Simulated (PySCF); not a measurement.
## Frequency calculation of SiH₃OF₃

System: SiH₃OF₃, SMILES F[SiH](F)F.O.
Method: PBE0-D3(BJ)/def2-SVPD harmonic vibrations by differences of gradients, gas phase (PySCF 2.14.0).

The geometry comes from this level: PBE0-D3(BJ)/def2-SVPD.

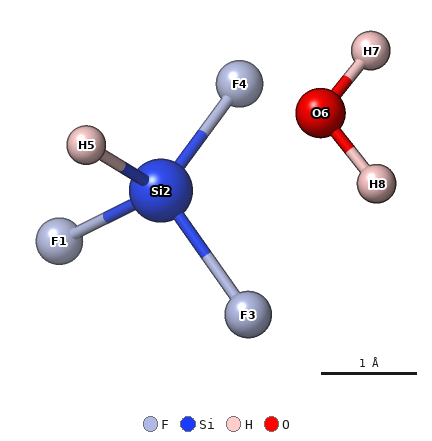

**Figure 1.** The structure as given in the input (ball-and-stick view, seen at a tilt; atoms are numbered from 1 in the order of the input).

**Input**
```
{"job": {"kind": "irdft", "xc": "PBE0", "basis": "def2-SVPD", "disp": "d3bj", "grid": 2}, "charge": 0, "multiplicity": 1, "parts": [{"atoms": "0-4", "charge": 0, "multiplicity": 1}, {"atoms": "5-7", "charge": 0, "multiplicity": 1}]}
F     -0.538259     0.843842    -0.625210
Si     0.193351    -0.081797     0.488032
F     -0.344231    -1.566749     0.133090
F      1.759961     0.069096     0.105919
H     -0.207034     0.452055     1.788133
O      1.342769    -1.530003     2.179273
H      2.280566    -1.482757     1.966193
H      1.072734    -2.431888     1.977377
```

The first line tells a small driver script what to run in PySCF; the rest is the geometry in Å.

Hardware: 1 CPU thread, shared host.

Command:
```bash
OMP_NUM_THREADS=1 python <driver script> task.json out
```

**Log**
```
coarse grid: 7832 points
cycle   1  E = -665.1677595092  dE =  2.513e-01  |g| = 9.289e-01  |ddm| = 3.363e+00
cycle   2  E = -665.0104793586  dE =  1.573e-01  |g| = 1.352e+00  |ddm| = 2.118e+00
cycle   3  E = -665.3187576107  dE = -3.083e-01  |g| = 3.937e-02  |ddm| = 1.069e+00
cycle   4  E = -665.3189947441  dE = -2.371e-04  |g| = 1.715e-02  |ddm| = 7.579e-02
cycle   5  E = -665.3190329812  dE = -3.824e-05  |g| = 8.251e-03  |ddm| = 2.035e-02
cycle   6  E = -665.3190439716  dE = -1.099e-05  |g| = 5.834e-04  |ddm| = 7.472e-03
cycle   7  E = -665.3190440481  dE = -7.653e-08  |g| = 1.538e-04  |ddm| = 1.427e-03
final grid: 74064 points
cycle   8  E = -665.4042152275  dE = -1.660e-05  |g| = 2.644e-03  |ddm| = 3.830e-02
cycle   9  E = -665.4042139699  dE =  1.258e-06  |g| = 3.746e-03  |ddm| = 4.908e-03
cycle  10  E = -665.4042165045  dE = -2.535e-06  |g| = 1.346e-04  |ddm| = 2.653e-03
cycle  11  E = -665.4042165064  dE = -1.969e-09  |g| = 1.016e-04  |ddm| = 1.886e-04
cycle  12  E = -665.4042165080  dE = -1.608e-09  |g| = 2.003e-05  |ddm| = 8.524e-05
cycle  13  E = -665.4042165081  dE = -6.821e-11  |g| = 2.601e-06  |ddm| = 1.869e-05
```

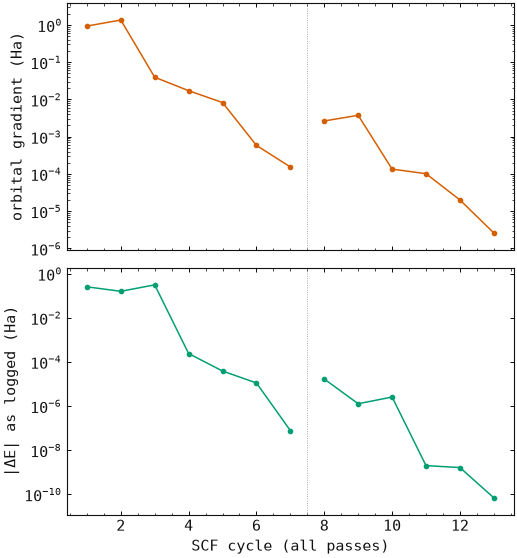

**Figure 2.** Convergence of the self-consistent field: orbital gradient and size of the energy change against the SCF cycle. The dotted line marks the change from a coarse to the final integration grid. The first 7 cycles use a coarse grid, the final grid takes over at cycle 8, and the field converges after 13 cycles in all.

```
converged SCF energy = -665.4042165081

mode    cm-1     km/mol
  1      97.3     29.75
  2     134.3     17.05
  3     144.0     14.18
  4     167.9     40.75
  5     285.4    119.04
  6     295.0     10.57
  7     385.8      9.98
  8     420.0      0.13
  9     431.0    253.51
 10     759.7     20.85
 11     808.0    109.23
 12     887.2      1.64
 13     906.7    303.57
 14     951.1    243.16
 15    1603.9     83.03
 16    2403.2     41.81
 17    3854.4     31.66
 18    3961.8    115.11
```

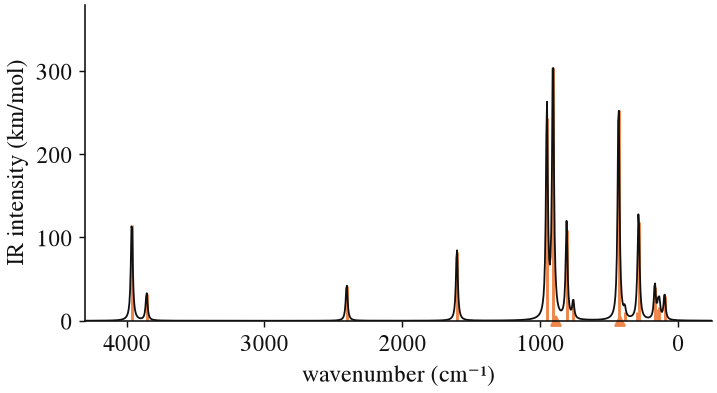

**Figure 3.** Harmonic infrared spectrum, unscaled: sticks (degenerate modes added up, dark ones marked on the axis) with a Lorentzian envelope of 16 cm⁻¹ full width, scaled to the tallest stick. 18 modes from 97 to 3962 cm⁻¹, none imaginary. The strongest line is at 907 cm⁻¹ (304 km/mol).

**Summary**

| quantity | value |
| --- | --- |
| outcome | converged |
| total energy | −665.404217 hartree |
| wall time | 4.5 min |
| peak memory | 0.64 GiB |

Hardware: one thread of Intel Xeon 6975P-C. The machine was shared with other jobs.
